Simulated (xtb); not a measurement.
# Run report: HfH3SO2F, geometry relaxation (part 3 of 3)

HfH3SO2F; GFN2-xTB (xtb 6.7.1 later snapshot).  The settings are looser than a standard set-up, so the numbers are not reference values.

Geometry of the input (Å):
```
O  -0.8590  -1.2851  -0.1630
Hf 0.1315  0.2135  0.0857
O  -0.0272  1.1390  1.5673
F  1.6471  -0.7093  0.4747
S  0.0849  1.3216  -2.0327
H  -0.6352  -1.9650  0.5246
H  0.4577  0.8139  2.2710
H  -0.7172  0.4742  -2.5490
```

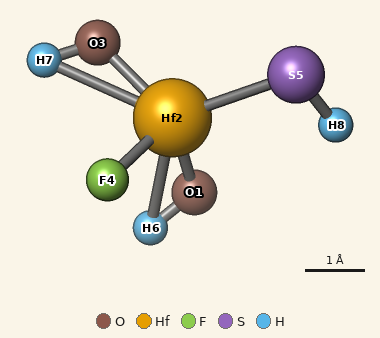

Fig. 1: The geometry at step 3 of the log (ball-and-stick view, seen at a tilt; atoms are numbered from 1 in the order of the input).

**The program's output, continued**
```
         #    Occupation            Energy/Eh            Energy/eV
      -------------------------------------------------------------
         1        2.0000           -0.8524079             -23.1952
       ...           ...                  ...                  ...
         4        2.0000           -0.7216735             -19.6377
         5        2.0000           -0.5976198             -16.2621
         6        2.0000           -0.5586591             -15.2019
         7        2.0000           -0.5299795             -14.4215
         8        2.0000           -0.5117044             -13.9242
         9        2.0000           -0.5055635             -13.7571
        10        2.0000           -0.4994496             -13.5907
        11        2.0000           -0.4828013             -13.1377
        12        2.0000           -0.4750260             -12.9261
        13        2.0000           -0.4630357             -12.5998
        14        2.0000           -0.4600879             -12.5196
        15        2.0000           -0.4217368             -11.4760
        16        2.0000           -0.3990008             -10.8574 (HOMO)
        17                         -0.2867142              -7.8019 (LUMO)
        18                         -0.2830925              -7.7033
        19                         -0.2734775              -7.4417
        20                         -0.2436626              -6.6304
        21                         -0.2393120              -6.5120
        22                         -0.1677902              -4.5658
        23                         -0.0642557              -1.7485
        24                         -0.0230959              -0.6285
        25                         -0.0182167              -0.4957
        26                         -0.0006288              -0.0171
        27                          0.0364320               0.9914
       ...                                ...                  ...
        33                          0.8393187              22.8390
      -------------------------------------------------------------
                  HL-Gap            0.1122865 Eh            3.0555 eV
             Fermi-level           -0.3428575 Eh           -9.3296 eV

     #   Z          covCN         q      C6AA      α(0)
     1   8          1.503    -0.605    25.423     6.799
     2  72          3.276     1.139   130.916    24.631
     3   8          1.503    -0.600    25.304     6.784
     4   9          0.637    -0.428    13.907     4.401
     5  16          1.723    -0.374   157.458    21.122
     6   1          1.038     0.334     0.613     1.223
     7   1          1.008     0.336     0.608     1.219
     8   1          0.927     0.198     1.109     1.647

 Mol. C6AA /au·bohr⁶  :       1573.851457
 Mol. C8AA /au·bohr⁸  :      99126.839811
 Mol. α(0) /au        :         67.825051

Wiberg/Mayer (AO) data.
largest (>0.10) Wiberg bond orders for each atom

 ---------------------------------------------------------------------------
     #   Z sym  total        # sym  WBO       # sym  WBO       # sym  WBO
 ---------------------------------------------------------------------------
     1   8      2.043 --     2      0.964     6      0.843
     2  72      3.855 --     5      1.007     3      0.971     1      0.964
                             4      0.794
     3   8      2.053 --     2      0.971     7      0.843
     4   9      0.993 --     2      0.794
     5  16      2.175 --     2      1.007     8      0.908
     6   1      0.888 --     1      0.843
     7   1      0.887 --     3      0.843
     8   1      0.961 --     5      0.908
 ---------------------------------------------------------------------------

Topologies differ in total number of bonds
Writing topology from bond orders to xtbtopo.mol

molecular dipole:
                 x           y           z       tot (Debye)
 q only:       -0.408      -0.398       0.244
   full:       -0.282      -0.786       0.874       3.073
molecular quadrupole (traceless):
                xx          xy          yy          xz          yz          zz
 q only:       -3.178       1.506      -1.206       1.611       0.422       4.384
  q+dip:       -1.497       1.647      -1.159       2.212       3.024       2.656
Molecule has no symmetry elements
It seems to be the C1 point group
   full:       -0.997       2.111      -0.915       2.277       3.278       1.912

           -------------------------------------------------
          |                Geometry Summary                 |
           -------------------------------------------------

      molecular mass/u    :      264.5708014
   center of mass at/Å    :        0.1622913       0.2450478      -0.0962210
  moments of inertia/u·Å² :        0.1508666E+03   0.2915323E+03   0.3139759E+03
rotational constants/cm⁻¹ :        0.1117387E+00   0.5782424E-01   0.5369086E-01

 * 7 selected distances

     #   Z          #   Z                                           value/Å
     1   8          2  72                                         1.8613631
     2  72          3   8                                         1.8598317
     2  72          4   9                                         1.8843039
     2  72          5  16                                         2.4086227 (max)
     1   8          6   1                                         0.9650292
     3   8          7   1                                         0.9643655 (min)
     5  16          8   1                                         1.3374325

 * 5 distinct bonds (by element types)

   Z      Z             #   av. dist./Å        max./Å        min./Å
   1 H    8 O           2     0.9646974     0.9650292     0.9643655
   1 H   16 S           1     1.3374325     1.3374325     1.3374325
   8 O   72 Hf          2     1.8605974     1.8613631     1.8598317
   9 F   72 Hf          1     1.8843039     1.8843039     1.8843039
  16 S   72 Hf          1     2.4086227     2.4086227     2.4086227

           -------------------------------------------------
          |               Frequency Printout                |
           -------------------------------------------------
 projected vibrational frequencies (cm⁻¹)
eigval :       -0.00    -0.00    -0.00     0.00     0.00     0.00
eigval :       57.12    68.54    75.96   109.46   133.96   155.04
eigval :      261.22   298.26   320.42   423.23   462.19   464.57
eigval :      485.17   567.72   587.12  2355.42  3543.36  3551.78
 reduced masses (amu)
    1:     14.32    2:     12.51    3:     27.71    4:     23.02    5:     11.05    6:     16.38
    7:      8.40    8:      3.47    9:      8.22   10:      4.28   11:      4.95   12:      1.18
   13:      1.36   14:      7.44   15:      1.31   16:     16.20   17:      1.74   18:      1.75
   19:      1.12   20:      2.99   21:      2.13   22:      1.04   23:      1.07   24:      1.07
 IR intensities (km·mol⁻¹)
    1:      0.13    2:      0.98    3:      0.35    4:      0.19    5:      0.98    6:      0.26
    7:      6.34    8:      1.65    9:     12.10   10:     15.79   11:     20.78   12:     35.19
   13:    112.04   14:     15.75   15:    322.58   16:     61.71   17:     23.12   18:     42.81
   19:     46.68   20:    215.83   21:    149.13   22:     73.67   23:     10.81   24:     22.88
 Raman intensities (Ä⁴*amu⁻¹)
    1:      0.00    2:      0.00    3:      0.00    4:      0.00    5:      0.00    6:      0.00
    7:      0.00    8:      0.00    9:      0.00   10:      0.00   11:      0.00   12:      0.00
   13:      0.00   14:      0.00   15:      0.00   16:      0.00   17:      0.00   18:      0.00
   19:      0.00   20:      0.00   21:      0.00   22:      0.00   23:      0.00   24:      0.00
 output can be read by thermo (or use thermo option).
 writing <g98.out> molden fake output.
 recommended (thermochemical) frequency scaling factor: 1.0
           -------------------------------------------------
          |             Thermodynamic Functions             |
           -------------------------------------------------

c1  symmetry found (for desy threshold:  0.10E+00) used in thermo

          ...................................................
          :                      SETUP                      :
          :.................................................:
          :  # frequencies                          18      :
          :  # imaginary freq.                       0      :
          :  linear?                             false      :
          :  only rotor calc.                    false      :
          :  symmetry                               c1      :
          :  rotational number                       1      :
          :  scaling factor                  1.0000000      :
          :  rotor cutoff                   50.0000000 cm⁻¹ :
          :  imag. cutoff                  -20.0000000 cm⁻¹ :
          :.................................................:

    mode    ω/cm⁻¹     T·S(HO)/kcal·mol⁻¹    T·S(FR)/kcal·mol⁻¹   T·S(vib)
   ------------------------------------------------------------------------
       1     57.12    -1.35784 ( 63.01%)    -1.01675 ( 36.99%)    -1.23167
       2     68.54    -1.25072 ( 77.93%)    -0.96284 ( 22.07%)    -1.18718
       3     75.96    -1.19039 ( 84.20%)    -0.93240 ( 15.80%)    -1.14961
       4    109.46    -0.97746 ( 95.83%)    -0.82424 (  4.17%)    -0.97107
       5    133.96    -0.86115 ( 98.10%)    -0.76444 (  1.90%)    -0.85931
       6    155.04    -0.77802 ( 98.93%)    -0.72119 (  1.07%)    -0.77741
       7    261.22    -0.49303 ( 99.87%)    -0.56669 (  0.13%)    -0.49313
       8    298.26    -0.42535 ( 99.92%)    -0.52741 (  0.08%)    -0.42543
   ------------------------------------------------------------------------

   temp. (K)  partition function   enthalpy   heat capacity  entropy
                                   cal/mol     cal/K/mol   cal/K/mol   J/K/mol
 298.15  VIB  0.196E+04             4445.110     23.450     29.176
         ROT  0.284E+06              888.727      2.981     27.933
         INT  0.558E+09             5333.837     26.431     57.109
         TR   0.132E+27             1481.212      4.968     42.618
         TOT                        6815.0495    31.3988    99.7269   417.2572

       T/K    H(0)-H(T)+PV         H(T)/Eh          T*S/Eh         G(T)/Eh
   ------------------------------------------------------------------------
    298.15    0.108605E-01    0.425738E-01    0.473835E-01   -0.480967E-02
   ------------------------------------------------------------------------

         :::::::::::::::::::::::::::::::::::::::::::::::::::::
         ::                  THERMODYNAMIC                  ::
         :::::::::::::::::::::::::::::::::::::::::::::::::::::
         :: total free energy         -19.299216229534 Eh   ::
         ::.................................................::
         :: total energy              -19.294406556250 Eh   ::
         :: zero point energy           0.031713309759 Eh   ::
         :: G(RRHO) w/o ZPVE           -0.036522983044 Eh   ::
         :: G(RRHO) contrib.           -0.004809673285 Eh   ::
         :::::::::::::::::::::::::::::::::::::::::::::::::::::

optimized geometry written to: xtbopt.xyz

           -------------------------------------------------
          | TOTAL ENERGY              -19.294406556250 Eh   |
          | TOTAL ENTHALPY            -19.251832773823 Eh   |
          | TOTAL FREE ENERGY         -19.299216229534 Eh   |
          | GRADIENT NORM               0.001423963684 Eh/α |
          | HOMO-LUMO GAP               3.055471896748 eV   |
           -------------------------------------------------

------------------------------------------------------------------------
------------------------------------------------------------------------
 total:
 *  cpu-time:     0 d,  0 h,  0 min,  0.234 sec
 * ratio c/w:     1.000 speedup
 SCF:
 *  cpu-time:     0 d,  0 h,  0 min,  0.008 sec
 * ratio c/w:     1.000 speedup
 ANC optimizer:
 *  cpu-time:     0 d,  0 h,  0 min,  0.032 sec
 * ratio c/w:     1.000 speedup
 analytical hessian:
 *  cpu-time:     0 d,  0 h,  0 min,  0.185 sec
 * ratio c/w:     1.000 speedup
```

**File vibspectrum**
```
$vibrational spectrum
#  mode     symmetry     wave number   IR intensity    selection rules
#                         cm**(-1)      (km*mol⁻¹)        IR
     1                      -0.00         0.00000          -
     2                      -0.00         0.00000          -
     3                      -0.00         0.00000          -
     4                       0.00         0.00000          -
     5                       0.00         0.00000          -
     6                       0.00         0.00000          -
     7        a             57.12         6.34283         YES
     8        a             68.54         1.64846         YES
     9        a             75.96        12.10458         YES
    10        a            109.46        15.78659         YES
    11        a            133.96        20.78188         YES
    12        a            155.04        35.18720         YES
    13        a            261.22       112.04025         YES
    14        a            298.26        15.75433         YES
    15        a            320.42       322.57728         YES
    16        a            423.23        61.70705         YES
    17        a            462.19        23.12098         YES
    18        a            464.57        42.80955         YES
    19        a            485.17        46.67698         YES
    20        a            567.72       215.83133         YES
    21        a            587.12       149.12798         YES
    22        a           2355.42        73.66980         YES
    23        a           3543.36        10.80857         YES
    24        a           3551.78        22.87628         YES
$end
```

**File xtbopt.xyz**
```
8
 energy: -19.294406556249 gnorm: 0.001423950616 xtb: 6.7.1
O           -0.94599530684200       -1.29885061061875       -0.12930408448577
Hf           0.13523391526104        0.20684540146811        0.03950003296208
O           -0.03132298152212        1.17418361165678        1.61921167565110
F            1.72414224034291       -0.68281454113751        0.52372735105487
S            0.08006537922081        1.36113144518295       -2.07380130185992
H           -0.65163146438459       -2.00060307055440        0.46413898645548
H            0.49613717261774        0.80961401072379        2.33954181541667
H           -0.72391831626983        0.43328363211496       -2.60430476877769
```

**Trajectory as extended XYZ (Å, eV, eV/Å), 6 frames, from step=0 to step=5**
```
8
Properties=species:S:1:pos:R:3 step=0 energy=-524.74352
O    -0.8590   -1.2851   -0.1630
Hf    0.1315    0.2135    0.0857
O    -0.0272    1.1390    1.5673
F     1.6471   -0.7093    0.4747
S     0.0849    1.3216   -2.0327
H    -0.6352   -1.9650    0.5246
H     0.4577    0.8139    2.2710
H    -0.7172    0.4742   -2.5490
8
Properties=species:S:1:pos:R:3 step=1 energy=-524.96151
O    -0.9004   -1.3029   -0.1512
Hf    0.1321    0.1963    0.0607
O    -0.0312    1.1583    1.5727
F     1.6852   -0.6974    0.4823
S     0.0880    1.3462   -2.0405
H    -0.6449   -1.9762    0.5046
H     0.4704    0.8199    2.3082
H    -0.7166    0.4586   -2.5581
8
Properties=species:S:1:pos:R:3 step=2 energy=-525.01878
O    -0.9312   -1.3084   -0.1422
Hf    0.1417    0.1891    0.0441
O    -0.0285    1.1703    1.5866
F     1.7214   -0.6903    0.5010
S     0.0740    1.3669   -2.0459
H    -0.6589   -1.9854    0.4870
H     0.4783    0.8200    2.3313
H    -0.7141    0.4406   -2.5832
8
Properties=species:S:1:pos:R:3 step=3 energy=-525.02566
O    -0.9471   -1.3039   -0.1331
Hf    0.1393    0.1945    0.0409
O    -0.0281    1.1736    1.6027
F     1.7281   -0.6852    0.5101
S     0.0726    1.3686   -2.0557
H    -0.6559   -1.9956    0.4746
H     0.4873    0.8172    2.3398
H    -0.7134    0.4336   -2.6005
8
Properties=species:S:1:pos:R:3 step=4 energy=-525.02706
O    -0.9486   -1.3011   -0.1305
Hf    0.1367    0.2013    0.0394
O    -0.0297    1.1741    1.6126
F     1.7271   -0.6828    0.5164
S     0.0769    1.3632   -2.0634
H    -0.6534   -1.9989    0.4680
H     0.4925    0.8138    2.3410
H    -0.7187    0.4332   -2.6048
8
Properties=species:S:1:pos:R:3 step=5 energy=-525.02755
O    -0.9460   -1.2989   -0.1293
Hf    0.1352    0.2069    0.0395
O    -0.0313    1.1742    1.6192
F     1.7241   -0.6828    0.5237
S     0.0801    1.3611   -2.0738
H    -0.6516   -2.0006    0.4641
H     0.4961    0.8096    2.3395
H    -0.7239    0.4333   -2.6043
```

**Results in brief**

| quantity | value |
| --- | --- |
| outcome | converged |
| electrons treated | 32 |
| total energy | −19.294407 hartree |
| dispersion energy | −0.003894 hartree |
| basis functions | 35 |
| HOMO | −10.86 eV |
| LUMO | −7.80 eV |
| zero-point energy | 0.031713 hartree |
| dipole moment | 3.07 D |
| wavenumbers, lowest and highest | 57 and 3552 cm⁻¹ |
| hardware | 1 thread of Arm Neoverse V1, 24 GiB of memory available, shared host |
| peak memory | 0.075 GiB |

**Remarks**

Settings noted for this run: method = gfn2-xtb; task = optfreq; opt_level = loose; x = {}; partner = base. These settings are looser than, or depart from, a standard set-up, so the numbers are not reference values for this system.
